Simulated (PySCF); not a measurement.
**C7H9FO: a tour of settings**

Which settings matter for C7H9FO (`CCCc1ccc(F)o1`), and how do bad ones show?

Programs: PySCF 2.14.0, with density-fitted response routines of our own. Each step states its level of theory. These are calculated values for one molecule in the gas phase, unless marked as measured. Atoms count from 0, in the outputs and in this text.

### Step 1. The starting structure

18 atoms, charge 0, multiplicity 1; geometry from: GFN2-xTB.

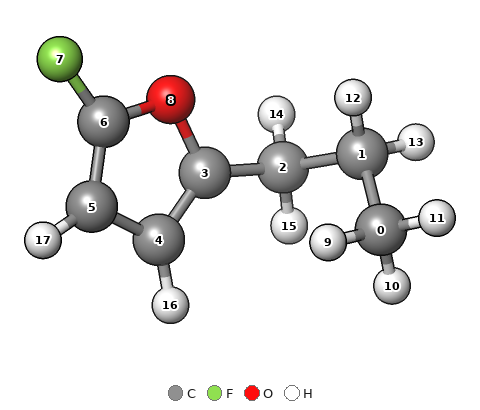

The starting geometry (carbon grey, fluorine green, oxygen red, hydrogen white), atoms numbered.

### Step 2. NMR shieldings: PBE0/pcSseg-0

The job: settings as JSON, then the geometry in Å.

```
{"job": {"kind": "nmr", "xc": "PBE0", "basis": "pcSseg-0", "pop": false, "scf": {"guess": "sap", "level_shift": 0.3}}, "charge": 0, "multiplicity": 1}
C      2.089678    -0.725485    -0.264396
C      1.656896     0.261501     0.811295
C      0.566729     1.221558     0.310933
C     -0.705690     0.507958     0.015067
C     -1.255018     0.062117    -1.148536
C     -2.474424    -0.587735    -0.812437
C     -2.551765    -0.477349     0.534761
F     -3.478402    -0.899431     1.389303
O     -1.508935     0.171303     1.059968
H      1.245291    -1.323067    -0.599337
H      2.497718    -0.197420    -1.123325
H      2.854664    -1.394858     0.121350
H      1.278377    -0.281077     1.679328
H      2.518573     0.849716     1.132044
H      0.377809     1.973896     1.079305
H      0.905829     1.721783    -0.596913
H     -0.851030     0.182498    -2.132339
H     -3.175060    -1.059592    -1.467727
```

Level: GIAO PBE0/pcSseg-0 NMR shielding, non-relativistic, gas phase.

Command:

```console
$ OMP_NUM_THREADS=1 python probes_run.py task.json out
```

This one command runs all jobs of the session in turn.

Output:

```text
final grid: 149616 points
cycle   1  E = -401.2525021126  dE =  3.466e+01  |g| = 1.043e+01  |ddm| = 2.948e+01
cycle   2  E = -322.3543650808  dE =  7.890e+01  |g| = 1.175e+01  |ddm| = 5.282e+01
cycle   3  E = -386.1175916685  dE = -6.376e+01  |g| = 1.080e+01  |ddm| = 5.089e+01
cycle   4  E = -444.1817548934  dE = -5.806e+01  |g| = 2.417e+00  |ddm| = 2.499e+01
cycle   5  E = -444.9531167272  dE = -7.714e-01  |g| = 1.812e+00  |ddm| = 6.001e+00
cycle   6  E = -445.4679187432  dE = -5.148e-01  |g| = 8.244e-01  |ddm| = 1.401e+00
cycle   7  E = -445.5906499021  dE = -1.227e-01  |g| = 4.934e-01  |ddm| = 5.957e-01
cycle   8  E = -445.6574139133  dE = -6.676e-02  |g| = 2.381e-01  |ddm| = 6.456e-01
cycle   9  E = -445.6751210279  dE = -1.771e-02  |g| = 5.786e-02  |ddm| = 3.529e-01
cycle  10  E = -445.6770003660  dE = -1.879e-03  |g| = 2.122e-02  |ddm| = 1.222e-01
cycle  11  E = -445.6773523183  dE = -3.520e-04  |g| = 1.026e-02  |ddm| = 5.350e-02
cycle  12  E = -445.6774505743  dE = -9.826e-05  |g| = 5.301e-03  |ddm| = 2.777e-02
cycle  13  E = -445.6774776619  dE = -2.709e-05  |g| = 2.840e-03  |ddm| = 1.338e-02
cycle  14  E = -445.6774851829  dE = -7.521e-06  |g| = 1.517e-03  |ddm| = 7.177e-03
cycle  15  E = -445.6774872428  dE = -2.060e-06  |g| = 8.479e-04  |ddm| = 3.629e-03
cycle  16  E = -445.6774878211  dE = -5.783e-07  |g| = 4.500e-04  |ddm| = 1.874e-03
cycle  17  E = -445.6774879671  dE = -1.460e-07  |g| = 2.433e-04  |ddm| = 9.645e-04
cycle  18  E = -445.6774880071  dE = -3.992e-08  |g| = 1.321e-04  |ddm| = 4.853e-04
cycle  19  E = -445.6774880179  dE = -1.086e-08  |g| = 7.510e-05  |ddm| = 2.493e-04
cycle  20  E = -445.6774880210  dE = -3.119e-09  |g| = 4.163e-05  |ddm| = 1.286e-04
cycle  21  E = -445.6774880219  dE = -8.778e-10  |g| = 2.357e-05  |ddm| = 6.657e-05
level shift removed, Fock matrix diagonalised once more
converged SCF energy = -445.6774880219

GIAO shielding tensors (ppm)
atom      isotropic    diamagn.    paramagn.     s11        s22        s33       span
  0 C      180.554     247.217     -66.663    166.962    180.520    194.181     27.219
  1 C      171.490     244.176     -72.686    163.651    167.525    183.294     19.643
  2 C      160.813     239.527     -78.714    145.952    163.596    172.893     26.941
  3 C       39.119     262.266    -223.147    -38.075     52.326    103.107    141.182
  4 C       73.552     256.058    -182.507    -10.963     71.393    160.224    171.187
  5 C       97.864     264.350    -166.485     41.981     80.516    171.095    129.113
  6 C       16.024     253.061    -237.037    -47.449     44.701     50.820     98.269
  7 F      292.317     461.519    -169.202    188.628    304.301    384.022    195.394
  8 O       42.668     409.796    -367.127    -97.125      6.761    218.369    315.494
  9 H       32.044      28.962       3.082     26.590     33.768     35.774      9.184
 10 H       32.518      30.314       2.204     28.803     29.752     38.998     10.195
 11 H       32.157      30.163       1.993     27.261     29.142     40.067     12.805
 12 H       31.685      30.120       1.565     26.570     31.284     37.201     10.631
 13 H       31.760      32.431      -0.671     26.401     29.915     38.964     12.563
 14 H       30.200      30.266      -0.066     25.134     29.303     36.164     11.031
 15 H       31.065      30.665       0.400     26.659     30.236     36.299      9.640
 16 H       27.155      30.401      -3.246     24.777     27.138     29.551      4.774
 17 H       27.850      28.435      -0.586     25.094     26.756     31.700      6.606
```

Run time: 42 s. Hardware: 1 thread of Intel Xeon Platinum 8259CL at 2.50GHz, shared host; peak memory 0.56 GiB.

The references, computed at this level on geometries of the same kind, shield at (ppm): ¹H TMS 33.29, ¹³C TMS 195.8, ¹⁹F CFCl3 171.8, ¹⁷O H2O 340.6. Their shielding less the atom's gives the shift. The references are single molecules in the gas phase, so shifts against H2O, NH3, PH3, H3PO4 or CFCl3 are not on the usual liquid scales and can be off by tens of ppm. Atoms listed in one row are averaged.

```
       atoms                                          environment  σ (ppm)  δ (ppm)
          C6                     aromatic carbon bearing fluorine     16.0    179.8
          C3  substituted aromatic carbon next to the ring oxygen     39.1    156.7
          C4                                          aromatic CH     73.6    122.3
          C5                                          aromatic CH     97.9     98.0
          C2                          sp3 CH2 on an aromatic ring    160.8     35.0
          C1                                              sp3 CH2    171.5     24.3
          C0                                        methyl carbon    180.6     15.3
         H16                           hydrogen on an aromatic CH    27.16     6.14
         H17                           hydrogen on an aromatic CH    27.85     5.44
    H14, H15           hydrogen on an sp3 CH2 on an aromatic ring    30.63     2.66
    H12, H13                               hydrogen on an sp3 CH2    31.72     1.57
H9, H10, H11                          hydrogen on a methyl carbon    32.24     1.05
          F7                                        aryl fluorine    292.3   -120.6
          O8                                 aromatic ring oxygen     42.7    297.9
```

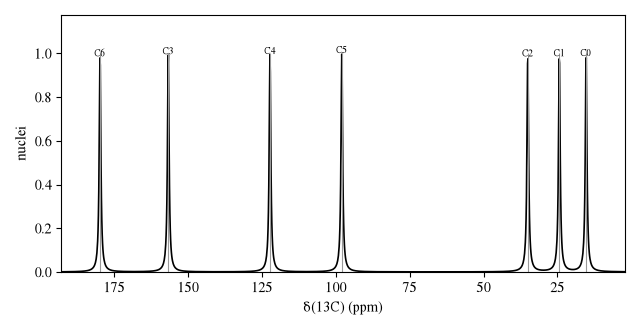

¹³C lines at the computed shifts, without couplings. Lines are broadened to a width of 0.66 ppm (Lorentzian).

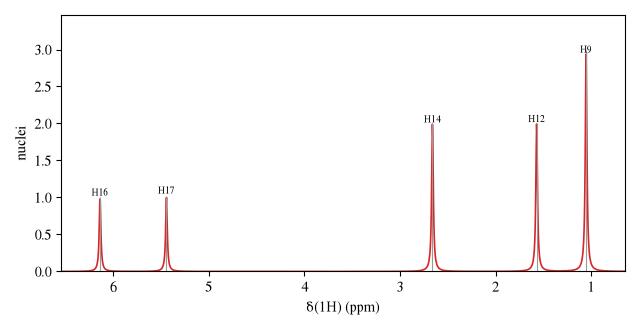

¹H lines at the computed shifts, without couplings. Lines are broadened to a width of 0.02 ppm (Lorentzian).

Ring of atoms C3, C4, C5, C6, O8: NICS(0) -11.7, NICS(1) -10.0, NICS(1)zz -21.2 ppm (means of both faces).

The fields below are evaluated on a grid from the run's orbitals.

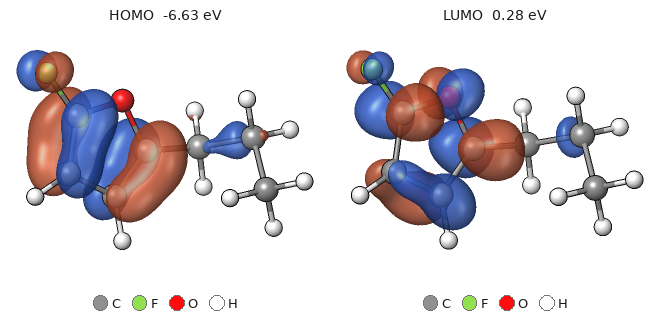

PBE0/pcSseg-0 orbitals near the gap, drawn at the value that encloses 70 % of each; the two colours are the two signs.

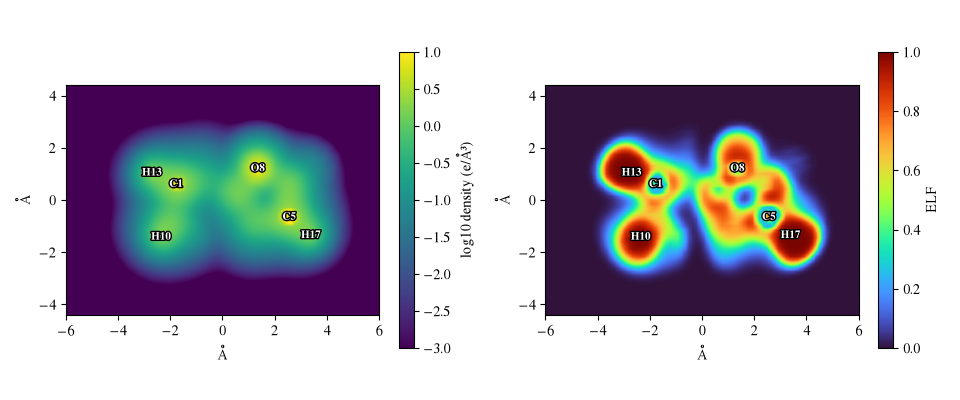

Density (left) and ELF (right) in a plane through or near 6 of the atoms.

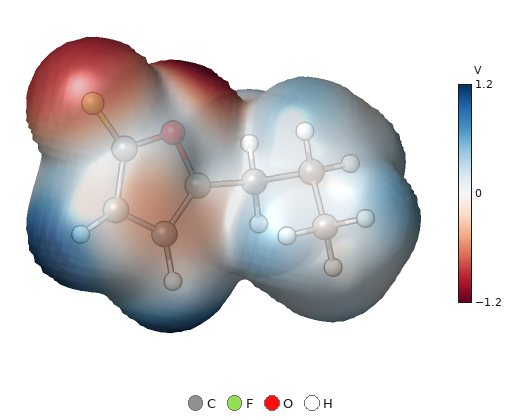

The potential that a unit positive charge feels on the 0.002 e/bohr³ surface, from -1.18 V near O8 to 1.20 V near H17.

### Step 3. TDDFT and polarisability: PBE0/def2-SVPD

The job, as its differences from that of step 2:

```diff
@@ -1,2 +1,2 @@
-{"job": {"kind": "nmr", "xc": "PBE0", "basis": "pcSseg-0", "pop": false, "scf": {"guess": "sap", "level_shift": 0.3}}, "charge": 0, "multiplicity": 1}
+{"job": {"kind": "uv", "xc": "PBE0", "basis": "def2-SVPD", "nstates": 3, "ntriplets": 2, "tda": false}, "charge": 0, "multiplicity": 1}
 C      2.089678    -0.725485    -0.264396
```

With the program's defaults for keys left out, this is: TDDFT PBE0/def2-SVPD, vertical, gas phase, core orbitals frozen in the response.

Output:

```text
coarse grid: 15360 points
cycle   1  E = -446.2417175690  dE =  1.493e+00  |g| = 6.460e-01  |ddm| = 7.765e+00
cycle   2  E = -446.1783056280  dE =  6.341e-02  |g| = 8.614e-01  |ddm| = 2.024e+00
cycle   3  E = -446.3309480091  dE = -1.526e-01  |g| = 9.018e-02  |ddm| = 1.251e+00
cycle   4  E = -446.3325789377  dE = -1.631e-03  |g| = 4.685e-02  |ddm| = 2.644e-01
cycle   5  E = -446.3330620443  dE = -4.831e-04  |g| = 1.264e-02  |ddm| = 8.904e-02
cycle   6  E = -446.3330914242  dE = -2.938e-05  |g| = 4.188e-03  |ddm| = 2.670e-02
cycle   7  E = -446.3330949546  dE = -3.530e-06  |g| = 1.280e-03  |ddm| = 8.915e-03
final grid: 149616 points
cycle   8  E = -446.4031614732  dE = -3.808e-05  |g| = 1.239e-02  |ddm| = 2.005e-01
cycle   9  E = -446.4031143007  dE =  4.717e-05  |g| = 1.981e-02  |ddm| = 4.186e-02
cycle  10  E = -446.4031923805  dE = -7.808e-05  |g| = 2.387e-03  |ddm| = 2.778e-02
cycle  11  E = -446.4031937920  dE = -1.411e-06  |g| = 3.593e-04  |ddm| = 5.251e-03
cycle  12  E = -446.4031938176  dE = -2.567e-08  |g| = 1.376e-04  |ddm| = 9.851e-04
cycle  13  E = -446.4031938215  dE = -3.898e-09  |g| = 3.555e-05  |ddm| = 2.784e-04
cycle  14  E = -446.4031938218  dE = -2.805e-10  |g| = 1.434e-05  |ddm| = 1.055e-04
converged SCF energy = -446.4031938218

Static polarisability (au): isotropic 83.423, principal 66.834 81.724 101.711

Singlet excitations
state   eV       nm        f      main configurations
  1   5.8637    211.4   0.08990   H->L 0.52, H->L+1 0.45
  2   6.0520    204.9   0.14599   H->L 0.46, H->L+1 0.45
  3   6.5009    190.7   0.00804   H->L+2 0.81

Triplet excitations (Tamm-Dancoff, eV): 3.9282 5.2989
```

It took 87 s on 1 thread of Intel Xeon Platinum 8259CL at 2.50GHz, shared host; peak memory 1.1 GiB.

Frontier orbitals and where they lie:

```
orbital     eV                       atoms
 HOMO−3  -9.71   C1 27 %, C0 19 %, C2 14 %
 HOMO−2  -9.58  C1 25 %, C0 18 %, H13 15 %
 HOMO−1  -8.38   C5 28 %, C4 27 %, O8 21 %
   HOMO  -6.35   C3 24 %, C6 21 %, C4 15 %
   LUMO   0.26   C3 18 %, O8 15 %, C4 14 %
 LUMO+1   0.71   C6 13 %, C0 10 %, C5 10 %
 LUMO+2   1.21   C6 21 %, F7 13 %, O8 12 %
```

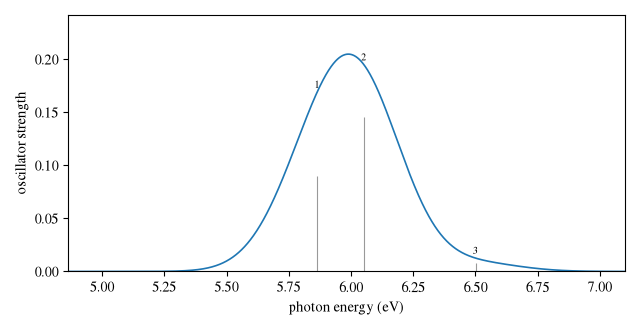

Absorption spectrum from the 3 singlet states computed; above the last one it falls off for lack of states. Lines are broadened to a width of 0.40 eV (Gaussian).

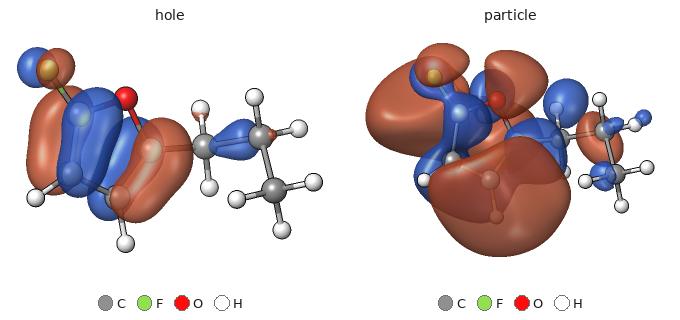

Leading natural transition orbitals of singlet state 2: the electron leaves the hole (left) for the particle orbital (right).

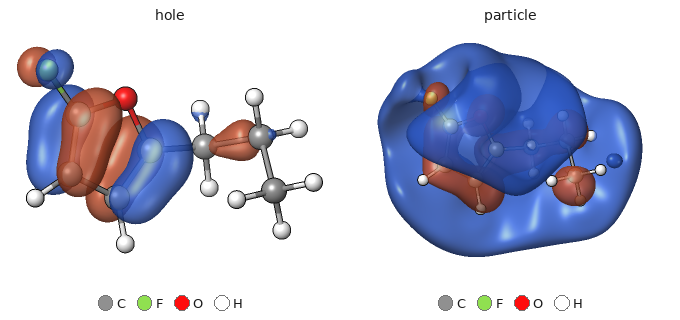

Leading natural transition orbitals of singlet state 1: the electron leaves the hole (left) for the particle orbital (right).

Ground-state properties from the same run:

```
           property  computed
  dipole moment (D)      2.00
polarisability (Å³)     12.36
 HOMO–LUMO gap (eV)      6.60
      −ε(HOMO) (eV)      6.35
```

[end of part 1 of 2]
